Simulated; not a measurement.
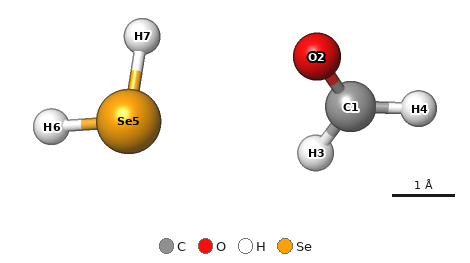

Fig. 1: The input geometry of the first run (ball-and-stick view, seen at a tilt; atoms are numbered from 1 in the order of the input). Bond lengths as drawn: C–H 1.11 Å, C–O 1.20 Å and H–Se 1.46 to 1.47 Å.

## Two runs on CH₄OSe

System: CH₄OSe, SMILES C=O.[SeH2].
Method of the first run: RKS PBE0-D4/def2-TZVPPD.

The geometry comes from this level: PBE0-D4/def2-TZVP. Text and figures count atoms from 1; the logs count them from 0 in places.

Input, the first run:
```yaml
crystal:
  periodic: [false, false, false]
  atoms:
    - {symbol: C, position_ang: [0.025837, -0.154615, -1.691855]}
    - {symbol: O, position_ang: [-0.471973, 0.823185, -1.212736]}
    - {symbol: H, position_ang: [0.552536, -0.903847, -1.069534]}
    - {symbol: H, position_ang: [-0.017519, -0.355242, -2.780619]}
    - {symbol: Se, position_ang: [0.500199, 0.380778, 1.866323]}
    - {symbol: H, position_ang: [0.363705, -0.238196, 3.191293]}
    - {symbol: H, position_ang: [-0.952784, 0.447836, 1.697128]}
basis:
  gaussian: {orbitals: "def2-TZVPPD.json"}
hamiltonian: {xc: pbe0, dispersion: d4}
output: {orbitals: {seedname: orbitals}}
```

Command:
```bash
dft run in.yaml --threads 4 --pin off --events-out ev --progress --plain --max-ram 9574MiB
```

Hardware: 4 threads of Intel Xeon @ 2.50GHz, 31 GiB of memory available, shared host.

Output (the first run):
```
Functional definition: PBE0
  parameter a = 0.25
  parameter kappa = 0.804
  parameter beta = 0.06672455060314922
  exchange = (1 - a)*pbe_x(kappa = kappa, mu = beta*pi^2/3) + a*exact_x
  correlation = pbe_c(beta = beta)
1047 factors; their error is unknown
mean field evaluation 1: about -68484.7500 eV, gradient 4.0e1 eV
mean field evaluation 2: about -68479.2147 eV, gradient 6.8e1 eV
mean field evaluation 4: about -68487.6614 eV, gradient 2.3e0 eV
mean field evaluation 8: about -68487.6718 eV, gradient 3.5e-2 eV
mean field evaluation 16: about -68487.9636 eV, gradient 6.0e-5 eV
mean field -68487.96362896 eV, -2516.8862405553 hartree, gradient 6.0e-5 eV, S^2 0.000000; 0 other end points of the search recorded, 0 dependent functions left out
reference -68487.96367452 eV, -2516.8862422296 hartree; 26, 26 occupied and 176, 176 virtual orbitals, 1047 factors
Total energy: -68488.03808661 eV, -2516.8889768233 hartree
```

For the second run the input was changed thus:
```diff
-    - {symbol: Se, position_ang: [0.500199, 0.380778, 1.866323]}
-    - {symbol: H, position_ang: [0.363705, -0.238196, 3.191293]}
-    - {symbol: H, position_ang: [-0.952784, 0.447836, 1.697128]}
+    - {symbol: Se, position_ang: [0.498063, 0.394967, 2.028643]}
+    - {symbol: H, position_ang: [0.361569, -0.224006, 3.353613]}
+    - {symbol: H, position_ang: [-0.954920, 0.462025, 1.859448]}
```

Predict how the results change.

With the same method and basis, the second run lies 0.08 kcal/mol higher.

Output (the second run):
```
Functional definition: PBE0
  parameter a = 0.25
  parameter kappa = 0.804
  parameter beta = 0.06672455060314922
  exchange = (1 - a)*pbe_x(kappa = kappa, mu = beta*pi^2/3) + a*exact_x
  correlation = pbe_c(beta = beta)
1047 factors; their error is unknown
mean field evaluation 1: about -68484.7310 eV, gradient 4.0e1 eV
mean field evaluation 2: about -68479.1891 eV, gradient 6.8e1 eV
mean field evaluation 4: about -68487.6627 eV, gradient 2.3e0 eV
mean field evaluation 8: about -68487.6716 eV, gradient 3.4e-2 eV
mean field evaluation 16: about -68487.9635 eV, gradient 6.9e-5 eV
mean field -68487.96353574 eV, -2516.8862371296 hartree, gradient 6.9e-5 eV, S^2 0.000000; 0 other end points of the search recorded, 0 dependent functions left out
reference -68487.96358155 eV, -2516.8862388129 hartree; 26, 26 occupied and 176, 176 virtual orbitals, 1047 factors
Total energy: -68488.03440151 eV, -2516.8888413986 hartree
```

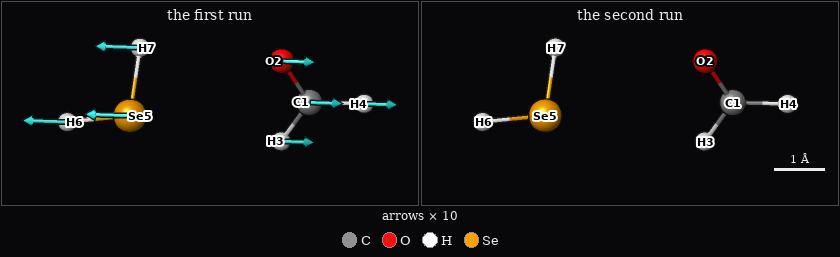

Fig. 2: The two input geometries at one scale (ball-and-stick view, seen at a tilt). The teal arrows on the first give the shifts of the atoms after the best rigid fit, magnified 10 times. The largest moves after the best rigid fit, 0.093 Å, are those of Se5, H6 and H7. By element the largest moves are H 0.093 Å, Se 0.093 Å, C 0.070 Å, O 0.070 Å.

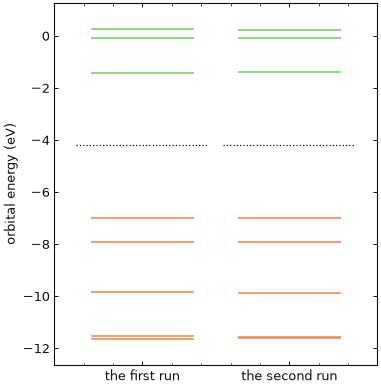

Fig. 3: The five highest filled and three lowest empty orbital energies of the two runs; the dotted lines part filled from empty levels. The HOMO–LUMO gap is 5.57 eV in the first run and 5.60 eV in the second run.

The two runs side by side:

```tsv
quantity	the first run	the second run
outcome	converged	converged
total energy (hartree)	−2516.888977	−2516.888841
HOMO (eV)	−6.98	−6.99
LUMO (eV)	−1.41	−1.39
basis functions	202	202
wall time (shared host)	1.8 s	1.9 s
```
